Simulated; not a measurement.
Run report: C$_{2}$H$_{9}$NZn, geometry relaxation (part 3 of 3)

C$_{2}$H$_{9}$NZn; RKS PBE0-D4/def2-TZVP. The geometry is a transition state displaced along its imaginary mode. The reaction was set up to form Zn1–N5 and C2–H4 and to break Zn1–C2 and H4–N5 (atoms counted from 1 in the order of the input); sticks are drawn by distance alone.

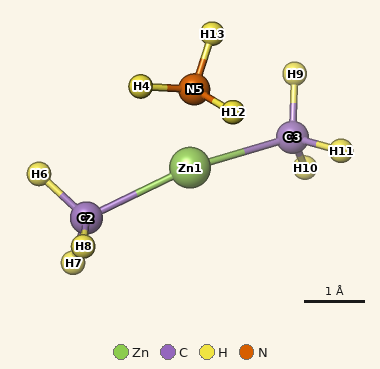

*The geometry at step 29 of the log (ball-and-stick view, seen at a tilt; atoms are numbered from 1 in the order of the input).*

Trajectory as extended XYZ, continued
```
13
Properties=species:S:1:pos:R:3:forces:R:3 step=23 energy=-52121.18970
Zn   -0.0609   -0.5743   -0.1102    0.0016  -0.0011   0.0060
C     1.4142   -1.3078    0.9690    0.0480  -0.0311   0.0462
C    -1.6274   -0.4581   -1.2977   -0.0013   0.0019  -0.0002
H     0.8758    1.8961    1.0729   -0.0080  -0.0079  -0.0044
N     0.2157    1.7253    0.3234    0.0062   0.0177   0.0024
H     1.1085   -1.4175    2.0185    0.0381   0.0155  -0.0901
H     1.7330   -2.2971    0.6222   -0.0208   0.0763   0.0385
H     2.2947   -0.6528    0.9537   -0.0623  -0.0594   0.0021
H    -2.4687    0.0272   -0.7905    0.0001  -0.0036  -0.0022
H    -1.9742   -1.4365   -1.6394   -0.0016   0.0022  -0.0021
H    -1.4038    0.1382   -2.1891    0.0005   0.0005  -0.0019
H     0.5587    2.1983   -0.5049   -0.0041  -0.0058   0.0076
H    -0.6657    2.1589    0.5724    0.0033  -0.0051  -0.0019
13
Properties=species:S:1:pos:R:3:forces:R:3 step=24 energy=-52121.19044
Zn   -0.0602   -0.5751   -0.1153    0.0011  -0.0012   0.0058
C     1.4163   -1.3049    0.9644    0.0760  -0.0499   0.0797
C    -1.6258   -0.4588   -1.3040    0.0011   0.0021  -0.0031
H     0.8633    1.8868    1.0911   -0.0083  -0.0071  -0.0062
N     0.2117    1.7223    0.3328    0.0096   0.0158  -0.0007
H     1.1305   -1.3559    2.0258    0.0545   0.0115  -0.1458
H     1.6983   -2.3198    0.6572   -0.0255   0.1281   0.0519
H     2.3160   -0.6768    0.8995   -0.1037  -0.0885   0.0099
H    -2.4700    0.0188   -0.7945   -0.0007  -0.0026  -0.0015
H    -1.9675   -1.4365   -1.6527   -0.0007   0.0022  -0.0009
H    -1.4043    0.1445   -2.1912    0.0005  -0.0001   0.0006
H     0.5642    2.2014   -0.4880   -0.0049  -0.0075   0.0109
H    -0.6725    2.1539    0.5750    0.0009  -0.0027  -0.0007
13
Properties=species:S:1:pos:R:3:forces:R:3 step=25 energy=-52121.19192
Zn   -0.0582   -0.5751   -0.1194   -0.0033  -0.0030   0.0094
C     1.4181   -1.3037    0.9613    0.0583  -0.0402   0.0539
C    -1.6238   -0.4587   -1.3085    0.0031   0.0025  -0.0055
H     0.8528    1.8811    1.1037   -0.0059  -0.0051  -0.0057
N     0.2072    1.7207    0.3395    0.0057   0.0120   0.0021
H     1.1516   -1.3087    2.0273    0.0318   0.0075  -0.0975
H     1.6702   -2.3347    0.6882   -0.0170   0.0905   0.0308
H     2.3313   -0.7029    0.8588   -0.0732  -0.0543   0.0060
H    -2.4705    0.0124   -0.7970    0.0012  -0.0024  -0.0012
H    -1.9612   -1.4358   -1.6630   -0.0002   0.0020  -0.0005
H    -1.4040    0.1505   -2.1921   -0.0006  -0.0003   0.0013
H     0.5656    2.2044   -0.4759   -0.0027  -0.0051   0.0084
H    -0.6792    2.1502    0.5773    0.0029  -0.0040  -0.0015
13
Properties=species:S:1:pos:R:3:forces:R:3 step=26 energy=-52121.19324
Zn   -0.0622   -0.5770   -0.1213    0.0045  -0.0021  -0.0035
C     1.4185   -1.2985    0.9572    0.0456  -0.0326   0.0483
C    -1.6237   -0.4602   -1.3158   -0.0004   0.0041  -0.0012
H     0.8421    1.8683    1.1236   -0.0039  -0.0048  -0.0059
N     0.2059    1.7155    0.3501   -0.0063   0.0093   0.0021
H     1.1816   -1.2402    2.0280    0.0243  -0.0010  -0.0770
H     1.6341   -2.3481    0.7313   -0.0104   0.0691   0.0225
H     2.3449   -0.7314    0.8004   -0.0605  -0.0389   0.0061
H    -2.4764   -0.0028   -0.8018    0.0013  -0.0025  -0.0042
H    -1.9514   -1.4359   -1.6833    0.0019   0.0042   0.0021
H    -1.4060    0.1615   -2.1913    0.0001  -0.0019   0.0054
H     0.5754    2.2043   -0.4571   -0.0009  -0.0036   0.0062
H    -0.6829    2.1443    0.5800    0.0046   0.0005  -0.0010
13
Properties=species:S:1:pos:R:3:forces:R:3 step=27 energy=-52121.19345
Zn   -0.0584   -0.5797   -0.1268   -0.0206  -0.0012   0.0037
C     1.4224   -1.2986    0.9531    0.0901  -0.0301   0.0894
C    -1.6188   -0.4580   -1.3219   -0.0016  -0.0071  -0.0100
H     0.8200    1.8528    1.1432   -0.0056   0.0049  -0.0082
N     0.1934    1.7118    0.3597    0.0148   0.0054   0.0076
H     1.2232   -1.1600    2.0267    0.0395  -0.0211  -0.1550
H     1.5892   -2.3703    0.7891   -0.0118   0.1362   0.0271
H     2.3655   -0.7792    0.7292   -0.1127  -0.0773   0.0344
H    -2.4761   -0.0128   -0.8046    0.0083  -0.0028  -0.0012
H    -1.9391   -1.4314   -1.7021    0.0001   0.0072  -0.0007
H    -1.4030    0.1760   -2.1890   -0.0015  -0.0034   0.0051
H     0.5773    2.2054   -0.4379   -0.0019  -0.0038   0.0095
H    -0.6958    2.1439    0.5814    0.0028  -0.0069  -0.0017
13
Properties=species:S:1:pos:R:3:forces:R:3 step=28 energy=-52121.19450
Zn   -0.0617   -0.5792   -0.1276   -0.0002  -0.0045   0.0053
C     1.4210   -1.2952    0.9520    0.0353  -0.0215   0.0368
C    -1.6205   -0.4606   -1.3249    0.0029   0.0045  -0.0027
H     0.8236    1.8557    1.1480   -0.0025  -0.0041  -0.0041
N     0.1982    1.7106    0.3644   -0.0042   0.0056  -0.0019
H     1.2286   -1.1479    2.0224    0.0112  -0.0041  -0.0546
H     1.5822   -2.3664    0.7974   -0.0041   0.0470   0.0087
H     2.3644   -0.7852    0.7216   -0.0426  -0.0235   0.0059
H    -2.4790   -0.0182   -0.8075    0.0010  -0.0012  -0.0017
H    -1.9382   -1.4337   -1.7075    0.0025   0.0023   0.0022
H    -1.4052    0.1757   -2.1904   -0.0011  -0.0007   0.0020
H     0.5798    2.2058   -0.4332   -0.0004  -0.0009   0.0042
H    -0.6932    2.1384    0.5854    0.0024   0.0011  -0.0002
13
Properties=species:S:1:pos:R:3:forces:R:3 step=29 energy=-52121.19480
Zn   -0.0635   -0.5817   -0.1254    0.0005  -0.0013   0.0006
C     1.4216   -1.2957    0.9520   -0.0029   0.0025  -0.0029
C    -1.6192   -0.4603   -1.3261    0.0008   0.0007   0.0006
H     0.8191    1.8516    1.1516   -0.0010  -0.0006   0.0004
N     0.1948    1.7100    0.3667   -0.0004   0.0003  -0.0001
H     1.2408   -1.1312    2.0201    0.0024   0.0004  -0.0001
H     1.5738   -2.3685    0.8105   -0.0002  -0.0007   0.0030
H     2.3644   -0.7959    0.7044    0.0005  -0.0011  -0.0009
H    -2.4795   -0.0201   -0.8098   -0.0004  -0.0004  -0.0005
H    -1.9352   -1.4325   -1.7123    0.0002   0.0003  -0.0003
H    -1.4018    0.1787   -2.1889    0.0000   0.0005  -0.0004
H     0.5802    2.2049   -0.4292   -0.0002  -0.0005   0.0005
H    -0.6955    2.1406    0.5864    0.0006  -0.0002   0.0002
13
Properties=species:S:1:pos:R:3:forces:R:3 step=30 energy=-52121.19494
Zn   -0.0650   -0.5836   -0.1258    0.0018   0.0013   0.0012
C     1.4222   -1.2943    0.9508    0.0010   0.0030  -0.0012
C    -1.6186   -0.4605   -1.3288    0.0000   0.0003   0.0004
H     0.8129    1.8472    1.1600   -0.0011  -0.0008   0.0005
N     0.1925    1.7080    0.3715   -0.0001  -0.0006  -0.0015
H     1.2574   -1.1024    2.0172    0.0050  -0.0032  -0.0097
H     1.5584   -2.3721    0.8316    0.0016   0.0066   0.0053
H     2.3681   -0.8124    0.6789   -0.0075  -0.0077   0.0047
H    -2.4811   -0.0252   -0.8123   -0.0001  -0.0003  -0.0004
H    -1.9311   -1.4315   -1.7208    0.0005   0.0007  -0.0001
H    -1.4007    0.1835   -2.1878   -0.0004  -0.0002   0.0000
H     0.5830    2.2037   -0.4214   -0.0006   0.0002   0.0003
H    -0.6983    2.1394    0.5872   -0.0001   0.0007   0.0003
13
Properties=species:S:1:pos:R:3:forces:R:3 step=31 energy=-52121.19499
Zn   -0.0651   -0.5845   -0.1267    0.0005   0.0019   0.0031
C     1.4232   -1.2939    0.9493    0.0118  -0.0018   0.0077
C    -1.6173   -0.4603   -1.3311   -0.0005  -0.0005  -0.0017
H     0.8050    1.8435    1.1679   -0.0011   0.0002  -0.0003
N     0.1893    1.7069    0.3753    0.0020  -0.0014  -0.0008
H     1.2750   -1.0745    2.0132    0.0063  -0.0068  -0.0240
H     1.5425   -2.3765    0.8537    0.0003   0.0226   0.0047
H     2.3729   -0.8324    0.6543   -0.0185  -0.0140   0.0100
H    -2.4821   -0.0303   -0.8138    0.0010  -0.0005  -0.0001
H    -1.9262   -1.4302   -1.7287    0.0003   0.0011   0.0001
H    -1.3999    0.1889   -2.1863   -0.0011  -0.0007   0.0005
H     0.5851    2.2042   -0.4139   -0.0008   0.0000   0.0009
H    -0.7025    2.1387    0.5868   -0.0002  -0.0001  -0.0001
13
Properties=species:S:1:pos:R:3:forces:R:3 step=32 energy=-52121.19502
Zn   -0.0647   -0.5840   -0.1267    0.0009   0.0014   0.0020
C     1.4234   -1.2941    0.9491    0.0031   0.0006   0.0012
C    -1.6171   -0.4601   -1.3310   -0.0002  -0.0006  -0.0013
H     0.8040    1.8440    1.1683   -0.0004   0.0004   0.0000
N     0.1890    1.7072    0.3752    0.0012  -0.0012  -0.0001
H     1.2763   -1.0736    2.0125    0.0021  -0.0021  -0.0071
H     1.5411   -2.3765    0.8551    0.0000   0.0067   0.0015
H     2.3735   -0.8349    0.6537   -0.0057  -0.0049   0.0034
H    -2.4821   -0.0310   -0.8134    0.0002  -0.0002   0.0002
H    -1.9253   -1.4300   -1.7291   -0.0001   0.0003  -0.0001
H    -1.4003    0.1897   -2.1859   -0.0005  -0.0002   0.0002
H     0.5852    2.2048   -0.4136   -0.0003   0.0000   0.0003
H    -0.7031    2.1385    0.5860   -0.0003  -0.0002  -0.0002
13
Properties=species:S:1:pos:R:3:forces:R:3 step=33 energy=-52121.19503
Zn   -0.0642   -0.5831   -0.1267    0.0001   0.0001   0.0000
C     1.4235   -1.2940    0.9488    0.0000  -0.0001   0.0000
C    -1.6168   -0.4600   -1.3310   -0.0002   0.0002   0.0000
H     0.8029    1.8446    1.1691   -0.0001   0.0000   0.0000
N     0.1890    1.7073    0.3752    0.0000   0.0000   0.0002
H     1.2775   -1.0724    2.0119    0.0002   0.0002   0.0000
H     1.5393   -2.3767    0.8561   -0.0002  -0.0001   0.0001
H     2.3743   -0.8373    0.6528    0.0002  -0.0002   0.0000
H    -2.4822   -0.0323   -0.8128    0.0000  -0.0001   0.0000
H    -1.9242   -1.4300   -1.7295    0.0002   0.0000   0.0000
H    -1.4012    0.1905   -2.1856   -0.0001   0.0001   0.0000
H     0.5859    2.2050   -0.4131    0.0001   0.0001   0.0000
H    -0.7036    2.1381    0.5848   -0.0001  -0.0001  -0.0002
13
Properties=species:S:1:pos:R:3:forces:R:3 step=34 energy=-52121.19503
Zn   -0.0641   -0.5828   -0.1268    0.0000  -0.0001  -0.0001
C     1.4237   -1.2941    0.9485    0.0003  -0.0001   0.0002
C    -1.6166   -0.4599   -1.3312    0.0000   0.0003   0.0000
H     0.8006    1.8448    1.1711   -0.0001  -0.0001  -0.0002
N     0.1885    1.7073    0.3758   -0.0004   0.0002   0.0001
H     1.2810   -1.0676    2.0110   -0.0001   0.0002   0.0004
H     1.5358   -2.3774    0.8600   -0.0001  -0.0006  -0.0001
H     2.3754   -0.8418    0.6484    0.0001   0.0002  -0.0002
H    -2.4827   -0.0343   -0.8125    0.0000  -0.0001   0.0000
H    -1.9225   -1.4297   -1.7313    0.0001   0.0000   0.0000
H    -1.4017    0.1923   -2.1847   -0.0001   0.0000   0.0001
H     0.5872    2.2051   -0.4116    0.0001   0.0000   0.0001
H    -0.7046    2.1380    0.5833    0.0001   0.0000  -0.0002
```

The run was set up as follows.

The input
```yaml
crystal:
  periodic: [false, false, false]
  atoms:
    - {symbol: Zn, position_ang: [-0.353448, 0.059380, -0.274421]}
    - {symbol: C, position_ang: [1.204524, -0.794305, 0.932005]}
    - {symbol: C, position_ang: [-1.790178, -0.732352, -1.325389]}
    - {symbol: H, position_ang: [1.027155, 0.974079, 0.742150]}
    - {symbol: N, position_ang: [0.593151, 1.788178, 0.383662]}
    - {symbol: H, position_ang: [0.569699, -1.395029, 1.572458]}
    - {symbol: H, position_ang: [1.664231, -1.429692, 0.175859]}
    - {symbol: H, position_ang: [2.042561, -0.475348, 1.580941]}
    - {symbol: H, position_ang: [-2.727919, -0.742242, -0.762715]}
    - {symbol: H, position_ang: [-1.507244, -1.773869, -1.513369]}
    - {symbol: H, position_ang: [-1.973834, -0.247174, -2.285012]}
    - {symbol: H, position_ang: [1.121838, 2.360377, -0.268168]}
    - {symbol: H, position_ang: [0.129364, 2.407796, 1.042098]}
basis:
  gaussian: {orbitals: def2-TZVP}
hamiltonian: {xc: pbe0, dispersion: d4}
relax: {f_tol: 0.005, max_steps: 200}
```

Launch command:
```bash
dft run in.yaml --threads 8 --pin off --events-out ev --progress --plain --max-ram 19148MiB
```

Results in brief

```tsv
quantity	value
outcome	converged
total energy	−52121.1951 eV
mean-field energy	−52121.0269 eV
dispersion energy	−0.1682 eV
SCF solution under orbital rotations	stable
largest force (length of the vector) at the end	0.001 eV/Å
dipole moment	4.01 D
hardware	8 threads of Arm Neoverse V1, 23 GiB of memory available, shared host
wall time	70 s (CPU time 8.2 min)
peak memory	0.56 GiB
```
